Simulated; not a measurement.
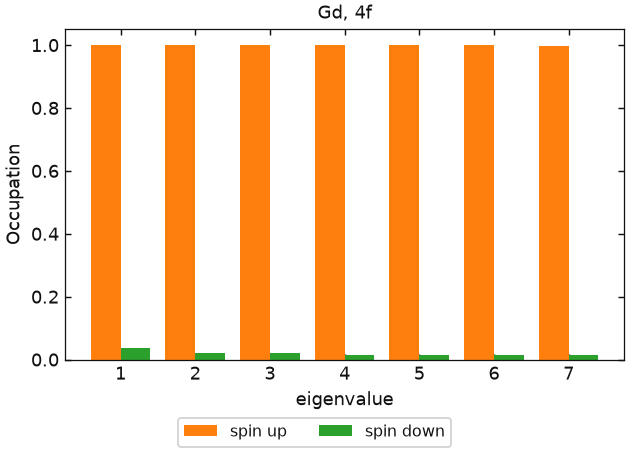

Eigenvalues of the local occupation matrix of the f shell (Löwdin-orthogonalised atomic projectors).

System: Gd₂SeO₂, space group P-3m1 (No. 164), 5 atoms in the cell.

```cif
data_structure
_symmetry_space_group_name_H-M 'P-3m1'
_symmetry_Int_Tables_number 164
_cell_length_a 3.9358
_cell_length_b 3.9358
_cell_length_c 6.7035
_cell_angle_alpha 90.000
_cell_angle_beta 90.000
_cell_angle_gamma 120.000
_cell_volume 89.93
loop_
_atom_site_label
_atom_site_type_symbol
_atom_site_symmetry_multiplicity
_atom_site_Wyckoff_symbol
_atom_site_fract_x
_atom_site_fract_y
_atom_site_fract_z
_atom_site_occupancy
Gd1 Gd 2 d 0.33333 0.66667 0.28000 1
O1 O 2 d 0.33333 0.66667 0.63000 1
Se1 Se 1 a 0.00000 0.00000 0.00000 1
```

Computed with an electronic-structure code: DFT PBEsol, scalar-relativistic, plane waves, PAW, spin-polarised, 6×6×4 k mesh, Gaussian smearing of 0.1 eV.

**How many states of the shell are filled, counting eigenvalues over 0.6?**

Counting eigenvalues over 0.6 as filled, Gd has 7 filled f states (f⁷), 7 up and 0 down; the eigenvalues sum to 7.1. The small eigenvalues come from mixing with neighbours' orbitals.

The run may have settled in a state above the lowest, so this need not be the ground state. The atoms aren't at rest in this cell (largest force 1.3 eV/Å), so the relaxed material can differ. The k mesh is coarse for this system. Spin-orbit coupling is left out, which matters for Gd. Open shells can settle in several states, and this one need not be the lowest.

Run time: the PBEsol single point behind this (5 atoms in its input) took 4.2 s of wall time on 8 threads of Arm Neoverse V1, with a peak memory of 0.66 GiB. Launch command: `dft run input.yaml --threads 8 --pin off --max-ram 14336MiB --backend cpu --events-out ev --progress --plain --runs-dir out`. The host was shared with other jobs. The program was a development build.
